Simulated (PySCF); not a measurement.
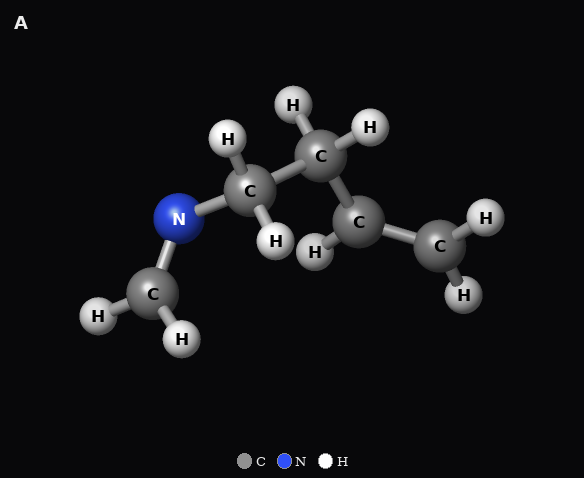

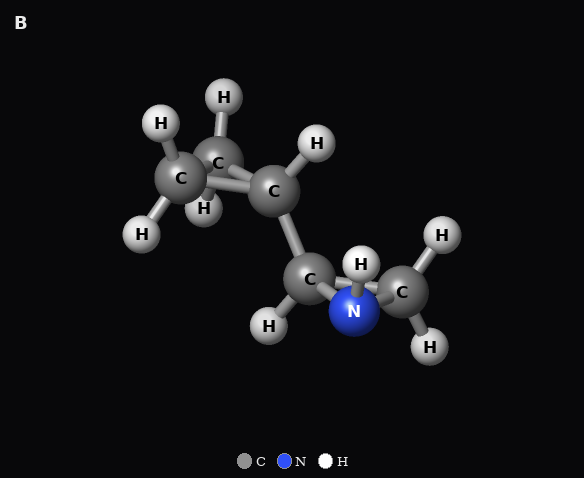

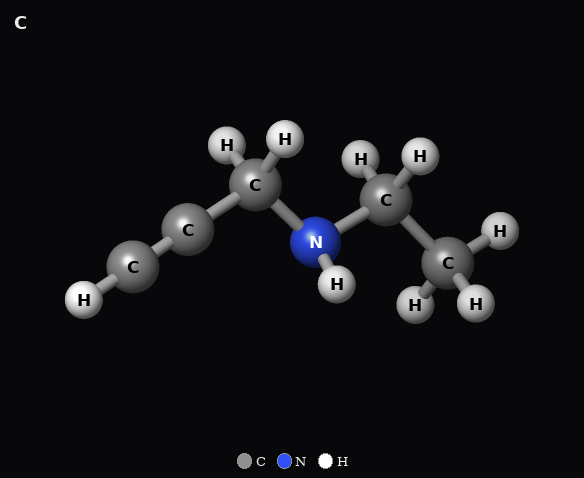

3 stationary structures of one formula. Geometries: PBE0-D3(BJ)/def2-SVP. Electronic energies: PBE0-D3(BJ)/def2-SVP (PySCF 2.14.0), without zero-point energy. No frequency run is at hand to confirm each as a minimum. Each is one conformer, not always the lowest.

### How are they related?

They are constitutional isomers of C5H9N: A `C=CCCN=C`, B `C1CC1[C@H]1CN1`, C `C#CCNCC`.

### Which is lowest in energy, and by how much?

A is lowest; B lies 5.5 kcal/mol above it, C lies 19.2 kcal/mol above it.

Run times: 3 timed runs behind this (PBE0-D3(BJ)/def2-SVP geometry optimisation; inputs of 15 atoms) needed 20 to 49 s of wall time each, on one thread (processor not recorded).
